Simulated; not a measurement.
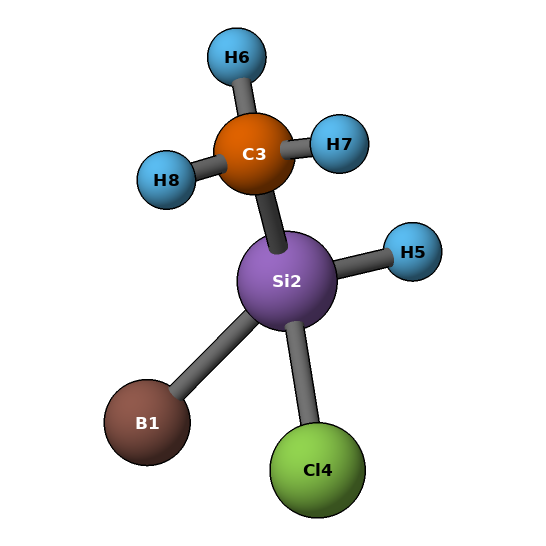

The questions are on Mulliken charges. The geometry was computed by an optimisation with PBE0-D4/def2-TZVP. No frequency run is at hand to confirm it as a minimum. Level of theory: RKS PBE0-D4/def2-TZVP.

List the Mulliken charges.

```
atom  value (e)
  B1      −0.09
 Si2       0.27
  C3      −0.48
 Cl4      −0.15
  H5       0.00
  H6       0.15
  H7       0.16
  H8       0.16
```

Mulliken values depend strongly on the basis set and can even reverse the polarity of a bond.

The PBE0-D4/def2-TZVP run behind this (8 atoms in its input) took 36 s of wall time on 2 threads of Arm Neoverse V2. The host was shared, and the program was a development build.
